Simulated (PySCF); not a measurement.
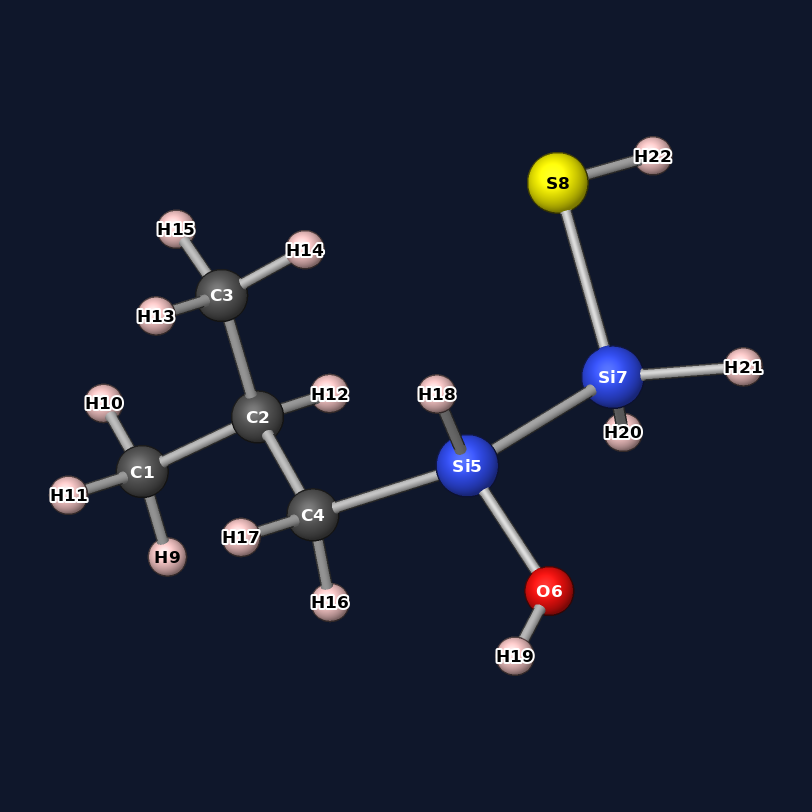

The questions are on isotropic NMR shieldings of the Si atoms. The computed structure is the end point of a GFN2-xTB optimisation. No frequency run is at hand to confirm it as a minimum. Properties computed with GIAO PBE0/pcSseg-1 NMR shielding, non-relativistic, gas phase (PySCF 2.14.0).

List the isotropic NMR shieldings of the Si atoms.

```csv
atom,σ (ppm)
Si5,347.3
Si7,418.0
```

The geometry is semi-empirical. Around Si such bond lengths and angles can be off by a tenth of an ångström or more and by several degrees, and values that hang on the shape move with them.

The PBE0/pcSseg-1 NMR shielding run behind this (22 atoms in its input) took 98 s on one thread of Arm Neoverse N1, with a peak memory of 1.1 GiB. The host was shared with other jobs.
